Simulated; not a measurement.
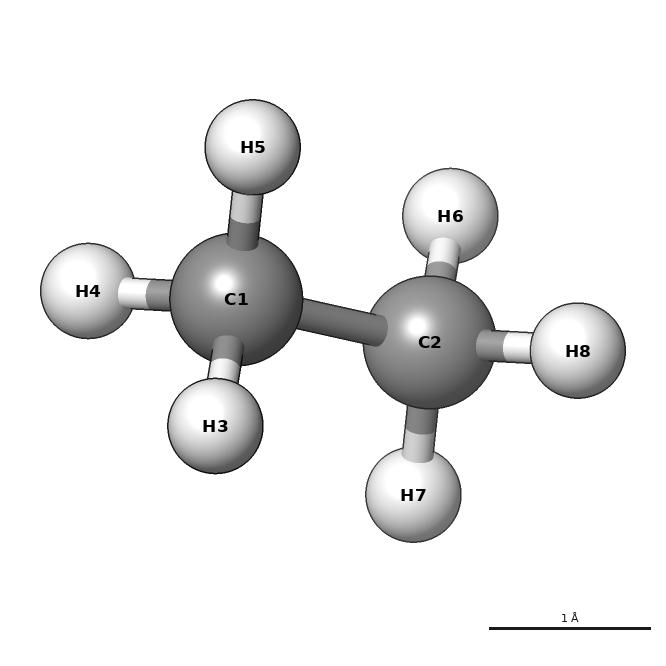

Orthographic view with a scale bar. Computed geometry: PBE0-D4/def2-TZVP optimisation.

Write Cartesian coordinates in Å in the frame of the picture: x to the right, y up, z towards the viewer, origin at the mean of the atomic positions.

```xyz
8
C2H6
C   -0.60   0.13   0.44
C    0.60  -0.13  -0.44
H   -0.73  -0.65   1.19
H   -1.52   0.19  -0.14
H   -0.50   1.08   0.98
H    0.73   0.65  -1.19
H    0.50  -1.08  -0.98
H    1.52  -0.18   0.14
```

A run of the PBE0-D4/def2-TZVP relaxation behind this (8 atoms in its input) took 1.2 s of wall time on 4 threads of AMD EPYC 9R45. The host was shared, and the program was a development build.
